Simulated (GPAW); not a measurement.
# Core level calculation, with input and output: BF3

System: BF3, SMILES FB(F)F.
Method: DELTA-SCF (revPBE)/real-space grid, scalar-relativistic datasets (GPAW 26.7.0).

The run did not end well. The geometry comes from this level: GFN2-xTB. Figures and captions count atoms from 1; the log counts them from 0 in places.

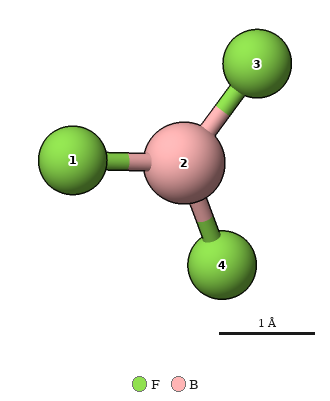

Fig. 1: The structure (ball-and-stick view, seen at a tilt; atoms are numbered from 1 in the order of the input). Bond lengths as drawn: B–F 1.30 Å.

Outcome

```csv
quantity,value
outcome,not converged
hardware,"1 thread of Arm Neoverse V2, 24 GiB of memory available, shared host"
wall time,15 min
peak memory,1.6 GiB
```

Diagnosis

The run did not converge. Its last values aren't those of a finished run.

Input file (run_xps.py)
```python
from ase.io.zmatrix import parse_zmatrix
from gpaw import GPAW, setup_paths
from gpaw.atom.configurations import parameters
from gpaw.atom.generator import Generator

# Set up the molecule
atoms = parse_zmatrix("""
F
B 1 1.300076
F 2 1.300146 1 120.00666
F 2 1.300178 1 120.00162 3 -179.87559
""")
atoms.set_cell([12.0, 12.0, 12.0])
atoms.center()

# GPAW settings
dft = GPAW(mode='fd',
           h=0.16,
           xc='revPBE',
           maxiter=150,
           poissonsolver={'name': 'fd'},
           symmetry='off',
           txt='-')
atoms.calc = dft
e0 = atoms.get_potential_energy() + dft.get_reference_energy()

# Core-hole setup
Generator('F', xcname='revPBE', scalarrel=True, corehole=(1, 0, 1.0), nofiles=True, txt=None).run(name='ch1s', **parameters['F'])
setup_paths.insert(0, '.')
atoms[0].magmom = 1
# The dataset lacks one core electron: charge -1 puts it into the valence
dft = GPAW(mode='fd',
           occupations={'name': 'fermi-dirac', 'width': 0.0, 'fixmagmom': True},
           symmetry='off',
           setups={0: 'ch1s'},
           poissonsolver={'name': 'fd'},
           spinpol=True,
           maxiter=150,
           h=0.16,
           charge=-1,
           xc='revPBE',
           txt='-')
atoms.calc = dft
e1 = atoms.get_potential_energy() + dft.get_reference_energy()
be = e1 - e0
print(f'F 1s first excitation   {be:.2f} eV')
```

Run as:
```bash
python run_xps.py > run_xps.log
```

Output
```
__  _  _
 | _ |_)|_||  |
 |__||  | ||/\| - 26.7.0

units:  Angstrom and eV
cores:  1
OpenMP: False

Versions:
  Python: 3.12.14
  ASE:    3.29.0
  Numpy:  2.5.5
  Scipy:  1.18.1
  Libxc:  7.0.0

        _gpaw.cpython-312-aarch64-linux-gnu.so

Input parameters:
  mode=FD(),
  h=0.16,
  maxiter=150,
  poissonsolver=PoissonSolver(name='fd'),
  symmetry=Symmetry(point_group=False, time_reversal=False),
  xc=XC(name='revPBE')

Diagonalizing LCAO Hamiltonian
Converting LCAO to fd mode
        .----------------------------.
       /|                            |
      / |                            |
     /  |                            |
    /   |                            |
   /    |                            |
  /     |                            |
 *      |                            |
 |      |                            |
 |      |                            |
 |      |             F              |
 |      |        F  B                |
 |      |            F               |
 |      |                            |
 |      |                            |
 |      .----------------------------.
 |     /                            /
 |    /                            /
 |   /                            /
 |  /                            /
 | /                            /
 |/                            /
 *----------------------------*

Atoms  # Å, Bohr magnetons
|   | symbol |        x |        y |        z |    initial magnetic moments |
|---|--------|----------|----------|----------|-----------------------------|
| 0 |      F | 5.024860 | 6.000041 | 6.001222 | ( 0.0000,  0.0000,  0.0000) |
| 1 |      B | 6.324936 | 6.000041 | 6.001222 | ( 0.0000,  0.0000,  0.0000) |
| 2 |      F | 6.975140 | 7.125925 | 6.001222 | ( 0.0000,  0.0000,  0.0000) |
| 3 |      F | 6.975057 | 4.874075 | 5.998778 | ( 0.0000,  0.0000,  0.0000) |

Unit cell  # Å
| periodic |         x |         y |         z |   lengths |    angles |
|----------|-----------|-----------|-----------|-----------|-----------|
|       no | 12.000000 |  0.000000 |  0.000000 | 12.000000 | 90.000000 |
|       no |  0.000000 | 12.000000 |  0.000000 | 12.000000 | 90.000000 |
|       no |  0.000000 |  0.000000 | 12.000000 | 12.000000 | 90.000000 |

Number of symmetries: 1
Symmetry operations  # r_c * U_cc + t_c -> r_c
|   | kind |            matrix            |
|---|------|------------------------------|
| 0 |  E   |  1, 0, 0,  0, 1, 0,  0, 0, 1 |

BZ-sampling:
  Number of BZ points: 1
  Number of IBZ points: 1

  Monkhorst-Pack size: [1, 1, 1]
  Monkhorst-Pack shift: [0, 0, 0]

K-points  # in reciprocal-cell coordinates
|   |                                coordinates |     weight |
|---|--------------------------------------------|------------|
| 0 | (  0.00000000,   0.00000000,   0.00000000) | 1.00000000 |

Uniform wave function grid shape: (np.int64(75), np.int64(75), np.int64(75))
Spin-components: 1 (collinear spins)
Bands:           16
Projectors:      20
Spin-degeneracy: 2
Datatype:        float64

  Storage: CPU
  Wave functions: 54_000_000 bytes (54_000_000 per core)

Parallelization:
  kpt:    1
  domain: 1
  band:   1

Density:
  Valence electrons: 24.0
  Components: 1
  Grid points: [76 76 76]
  Charge: 0.0  # |e|

Potential:
  Grid points: [76 76 76]

species:
  F:
    name:    Fluorine
    Z:       9.0
    valence: 7
    core:    2
    charge:  0.0  # [|e|]
    file:    F.revPBE.gz
    compensation charges:
      type: gauss
      rc: 0.20  # [Å]
      lmax: 2
    cutoffs:
      filter: 1.14  # [Å]
      core: 0.74  # [Å]
    projectors
    | kind |    occ | energy [eV] | rcut [Å] |
    |------|--------|-------------|----------|
    |   2s |  2.000 |     -29.933 |    0.635 |
    |   2p |  5.000 |     -11.043 |    0.635 |
    |    s |        |      -2.721 |    0.635 |
    |    p |        |      16.168 |    0.635 |
    |    d |        |       0.000 |    0.635 |

    Using partial waves for F as LCAO basis

  B:
    name:    Boron
    Z:       5.0
    valence: 3
    core:    2
    charge:  0.0  # [|e|]
    file:    B.revPBE.gz
    compensation charges:
      type: gauss
      rc: 0.20  # [Å]
      lmax: 2
    cutoffs:
      filter: 1.14  # [Å]
      core: 1.38  # [Å]
    projectors
    | kind |    occ | energy [eV] | rcut [Å] |
    |------|--------|-------------|----------|
    |   2s |  2.000 |      -9.465 |    0.635 |
    |   2p |  1.000 |      -3.568 |    0.635 |
    |    s |        |      17.746 |    0.635 |
    |    p |        |      23.644 |    0.635 |
    |    d |        |       0.000 |    0.635 |

    Using partial waves for B as LCAO basis

Reference energy: -8818.109075  # eV

eigensolver:
  PPCG
  Converge bands: occupied
  niter=2

density mixing:
  MSR1-Mixer
  Pratt-step length: 0.05
  Maximum mixing coefficient: 0.75
  Old densities: 10
  SVD Regularization: 0.005
  Good broyden scale: 1.0
  Trust region scale: 1.0
  Backstep threshold: 4.0
  History deletion threshold: 6.0
  Fourier metric: weight=20.0, sigma=0.015

occupation numbers:
  # Zero width

Jacobi solver with 4 multi-grid levels
    Coarsest grid: 19 x 19 x 19 points
    Stencil: 6*3+1=19 point O(h^6) finite-difference Laplacian
    Max iterations: 1000
    Tolerance: 2.000000e-10

xc functional:
  name: revPBE with 2 nearest neighbor stencil
interpolation: tri-quintic # 5. degree polynomial

Initialization done in: 11.515 s

convergence criteria:
- Maximum [total energy] change in last 3 cyles: 0.0005 eV / valence electron
- Maximum integral of absolute [dens]ity change: 0.0001 electrons / valence electron
- Maximum integral of absolute [eigenst]ate change: 4e-08 eV^2 / valence electron
maximum number of iterations: 150

SCF iterations
|iter     |     time |      energy | eigst |  dens |
|---------|----------|-------------|-------|-------|
|iter:   1| 00:00:13 |  -23.965612 | +1.09 |       |
|iter:   2| 00:00:16 |  -23.739166 | -0.24 | -1.00 |
|iter:   3| 00:00:23 |  -22.843676 | +0.21 | -1.05 |
|iter:   4| 00:00:28 |  -22.853476 | -0.83 | -1.58 |
|iter:   5| 00:00:32 |  -22.860430 | -1.56 | -1.92 |
|iter:   6| 00:00:36 |  -22.861299c| -2.39 | -2.70 |
|iter:   7| 00:00:39 |  -22.861061c| -3.32 | -3.25 |
|iter:   8| 00:00:41 |  -22.860938c| -4.08 | -3.63 |
|iter:   9| 00:00:44 |  -22.860764c| -4.81 | -4.06c|
|iter:  10| 00:00:46 |  -22.861037c| -5.56 | -4.78c|
|iter:  11| 00:00:48 |  -22.860894c| -6.23 | -4.89c|
|iter:  12| 00:00:50 |  -22.861015c| -6.89 | -5.10c|
|iter:  13| 00:00:52 |  -22.860930c| -7.55c| -5.57c|

Converged in 13 steps
SCF loop duration: 40.414 s (3.109 s/step)
Energy contributions relative to reference atoms: (reference = -8818.109075)

Energy contributions:
  Kinetic:          32.234994
  Coulomb:         -33.045386
  Zero:              0.291201
  External:          0.000000
  Xc:              -22.341740
  Entropy:           0.000000
  Spinorbit:         0.000000
  ----------------------------
  Free energy:     -22.860930
  Extrapolated:    -22.860930

dipole moment: (-0.000251, 0.000048, 0.000705)  # |e|*Ang

Fermi level: -5.354
Eigenvalues  # (at kpt = [0.000, 0.000, 0.000])
| band index |      eig [eV] | occ [0-2] |
|------------|---------------|-----------|
|          0 |       -32.087 |     2.000 |
|        ... |               |           |
|          4 |       -13.897 |     2.000 |
|          5 |       -13.897 |     2.000 |
|          6 |       -12.961 |     2.000 |
|          7 |       -11.082 |     2.000 |
|          8 |       -11.082 |     2.000 |
|          9 |       -10.926 |     2.000 |
|         10 |       -10.925 |     2.000 |
|         11 |        -9.940 |     2.000 |
|         12 |        -0.767 |     0.000 |
|         13 |        -0.146 |     0.000 |
|         14 |         0.720 |     0.000 |
|         15 |         0.723 |     0.000 |

Gap: 9.173 eV
Transition (v -> c):
  (s=0, k=0, n=11, [0.00, 0.00, 0.00]) -> (s=0, k=0, n=12, [0.00, 0.00, 0.00])
No difference between direct/indirect transitions
vacuum-level: 0.000  # V
  __  _  _
 | _ |_)|_||  |
 |__||  | ||/\| - 26.7.0

units:  Angstrom and eV
cores:  1
OpenMP: False

Versions:
  Python: 3.12.14
  ASE:    3.29.0
  Numpy:  2.5.5
  Scipy:  1.18.1
  Libxc:  7.0.0

        _gpaw.cpython-312-aarch64-linux-gnu.so

Input parameters:
  mode=FD(),
  charge=-1,
  h=0.16,
  maxiter=150,
  occupations=Occupations(name='fermi-dirac', width=0.0, fixmagmom=True),
  poissonsolver=PoissonSolver(name='fd'),
  setups={0: 'ch1s'},
  spinpol=True,
  symmetry=Symmetry(point_group=False, time_reversal=False),
  xc=XC(name='revPBE')

timing:  # [seconds]
  Total: 52.103  # ━━━━━━━━━━━━━━━━━━━━━━━━━━━━━━━━━━━━━━━━━━━━━━━━━━━━━━━━━━
  Init:  11.515  # ━━━━━━━━━━━━━
  SCF:   40.414  # ━━━━━━━━━━━━━━━━━━━━━━━━━━━━━━━━━━━━━━━━━━━━━

Max RSS: 1051.730  # MiB

Diagonalizing LCAO Hamiltonian
Converting LCAO to fd mode
        .----------------------------.
       /|                            |
      / |                            |
     /  |                            |
    /   |                            |
   /    |                            |
  /     |                            |
 *      |                            |
 |      |                            |
 |      |                            |
 |      |             F              |
 |      |        F  B                |
 |      |            F               |
 |      |                            |
 |      |                            |
 |      .----------------------------.
 |     /                            /
 |    /                            /
 |   /                            /
 |  /                            /
 | /                            /
 |/                            /
 *----------------------------*

Atoms  # Å, Bohr magnetons
|   | symbol |        x |        y |        z |    initial magnetic moments |
|---|--------|----------|----------|----------|-----------------------------|
| 0 |      F | 5.024860 | 6.000041 | 6.001222 | ( 0.0000,  0.0000,  1.0000) |
| 1 |      B | 6.324936 | 6.000041 | 6.001222 | ( 0.0000,  0.0000,  0.0000) |
| 2 |      F | 6.975140 | 7.125925 | 6.001222 | ( 0.0000,  0.0000,  0.0000) |
| 3 |      F | 6.975057 | 4.874075 | 5.998778 | ( 0.0000,  0.0000,  0.0000) |

Unit cell  # Å
| periodic |         x |         y |         z |   lengths |    angles |
|----------|-----------|-----------|-----------|-----------|-----------|
|       no | 12.000000 |  0.000000 |  0.000000 | 12.000000 | 90.000000 |
|       no |  0.000000 | 12.000000 |  0.000000 | 12.000000 | 90.000000 |
|       no |  0.000000 |  0.000000 | 12.000000 | 12.000000 | 90.000000 |

Number of symmetries: 1
Symmetry operations  # r_c * U_cc + t_c -> r_c
|   | kind |            matrix            |
|---|------|------------------------------|
| 0 |  E   |  1, 0, 0,  0, 1, 0,  0, 0, 1 |

BZ-sampling:
  Number of BZ points: 1
  Number of IBZ points: 1

  Monkhorst-Pack size: [1, 1, 1]
  Monkhorst-Pack shift: [0, 0, 0]

K-points  # in reciprocal-cell coordinates
|   |                                coordinates |     weight |
|---|--------------------------------------------|------------|
| 0 | (  0.00000000,   0.00000000,   0.00000000) | 1.00000000 |

Uniform wave function grid shape: (np.int64(75), np.int64(75), np.int64(75))
Spin-components: 2 (collinear spins)
Bands:           16
Projectors:      20
Spin-degeneracy: 1
Datatype:        float64

  Storage: CPU
  Wave functions: 108_000_000 bytes (108_000_000 per core)

Parallelization:
  kpt:    1
  domain: 1
  band:   1

Density:
  Valence electrons: 25.0
  Components: 2
  Grid points: [76 76 76]
  Charge: 0.0  # |e|

Potential:
  Grid points: [76 76 76]

species:
  F:  # (1.0 core hole)
    name:    Fluorine
    Z:       9.0
    valence: 7
    core:    1.0
    charge:  1.0  # [|e|]
    file:    F.ch1s.revPBE
    compensation charges:
      type: gauss
      rc: 0.20  # [Å]
      lmax: 2
    cutoffs:
      filter: 1.14  # [Å]
      core: 0.67  # [Å]
    projectors
    | kind |    occ | energy [eV] | rcut [Å] |
    |------|--------|-------------|----------|
    |   2s |  2.000 |     -51.557 |    0.635 |
    |   2p |  5.000 |     -32.797 |    0.635 |
    |    s |        |     -24.345 |    0.635 |
    |    p |        |      -5.586 |    0.635 |
    |    d |        |       0.000 |    0.635 |

    Using partial waves for F as LCAO basis

  B:
    name:    Boron
    Z:       5.0
    valence: 3
    core:    2
    charge:  0.0  # [|e|]
    file:    B.revPBE.gz
    compensation charges:
      type: gauss
      rc: 0.20  # [Å]
      lmax: 2
    cutoffs:
      filter: 1.14  # [Å]
      core: 1.38  # [Å]
    projectors
    | kind |    occ | energy [eV] | rcut [Å] |
    |------|--------|-------------|----------|
    |   2s |  2.000 |      -9.465 |    0.635 |
    |   2p |  1.000 |      -3.568 |    0.635 |
    |    s |        |      17.746 |    0.635 |
    |    p |        |      23.644 |    0.635 |
    |    d |        |       0.000 |    0.635 |

    Using partial waves for B as LCAO basis

  F:
    name:    Fluorine
    Z:       9.0
    valence: 7
    core:    2
    charge:  0.0  # [|e|]
    file:    F.revPBE.gz
    compensation charges:
      type: gauss
      rc: 0.20  # [Å]
      lmax: 2
    cutoffs:
      filter: 1.14  # [Å]
      core: 0.74  # [Å]
    projectors
    | kind |    occ | energy [eV] | rcut [Å] |
    |------|--------|-------------|----------|
    |   2s |  2.000 |     -29.933 |    0.635 |
    |   2p |  5.000 |     -11.043 |    0.635 |
    |    s |        |      -2.721 |    0.635 |
    |    p |        |      16.168 |    0.635 |
    |    d |        |       0.000 |    0.635 |

    Using partial waves for F as LCAO basis

Reference energy: -8109.754893  # eV

eigensolver:
  PPCG
  Converge bands: occupied
  niter=2

density mixing:
  MSR1-Mixer
  Pratt-step length: 0.05
  Maximum mixing coefficient: 0.75
  Old densities: 10
  SVD Regularization: 0.005
  Good broyden scale: 1.0
  Trust region scale: 1.0
  Backstep threshold: 4.0
  History deletion threshold: 6.0
  Fourier metric: weight=20.0, sigma=0.015

occupation numbers:
  Fixed magnetic moment: 1.000
  # Zero width

Jacobi solver with 4 multi-grid levels
    Coarsest grid: 19 x 19 x 19 points
    Stencil: 6*3+1=19 point O(h^6) finite-difference Laplacian
    Max iterations: 1000
    Tolerance: 2.000000e-10

xc functional:
  name: revPBE with 2 nearest neighbor stencil
interpolation: tri-quintic # 5. degree polynomial

Initialization done in: 12.293 s

convergence criteria:
- Maximum [total energy] change in last 3 cyles: 0.0005 eV / valence electron
- Maximum integral of absolute [dens]ity change: 0.0001 electrons / valence electron
- Maximum integral of absolute [eigenst]ate change: 4e-08 eV^2 / valence electron
maximum number of iterations: 150

SCF iterations
|iter     |     time |      energy | eigst |  dens |  magmom |
|---------|----------|-------------|-------|-------|---------|
|iter:   1| 00:01:07 |  -42.379032 | +1.18 |       |  +1.0332|
|iter:   2| 00:01:14 |  -42.694557 | +0.66 | -0.82 |  +1.0316|
|iter:   3| 00:01:27 |  -42.117884 | +0.57 | -0.83 |  +1.0107|
|iter:   4| 00:01:38 |  -42.184469 | +0.60 | -0.80 |  +1.0084|
|iter:   5| 00:01:49 |  -42.705540 | +0.14 | -1.05 |  +1.0046|
|iter:   6| 00:01:58 |  -42.503786 | -0.48 | -1.06 |  +1.0029|
|iter:   7| 00:02:10 |  -42.743490 | -0.50 | -1.22 |  +1.0006|
|iter:   8| 00:02:20 |  -42.605871 | -0.56 | -1.09 |  +0.9996|
|iter:   9| 00:02:30 |  -42.530922 | -0.81 | -1.25 |  +0.9998|
|iter:  10| 00:02:37 |  -42.533049 | -1.81 | -1.43 |  +0.9999|
[... 130 lines of further cycles ...]
|iter: 141| 00:14:03 |  -42.525728c| -4.06 | -1.35 |  +1.0000|
|iter: 142| 00:14:09 |  -42.521858c| -3.66 | -1.21 |  +1.0000|
|iter: 143| 00:14:13 |  -42.521007c| -4.51 | -1.43 |  +1.0000|
|iter: 144| 00:14:17 |  -42.521351c| -5.35 | -1.42 |  +1.0000|
|iter: 145| 00:14:23 |  -42.526790c| -4.20 | -1.45 |  +1.0000|
|iter: 146| 00:14:28 |  -42.522133c| -4.22 | -1.18 |  +1.0000|
|iter: 147| 00:14:33 |  -42.521109c| -4.56 | -1.32 |  +1.0000|
|iter: 148| 00:14:37 |  -42.520745c| -5.46 | -1.42 |  +1.0000|
|iter: 149| 00:14:42 |  -42.523378c| -4.60 | -1.42 |  +1.0000|
|iter: 150| 00:14:48 |  -42.521370c| -3.93 | -1.16 |  +1.0000|
gpaw.KohnShamConvergenceError
```
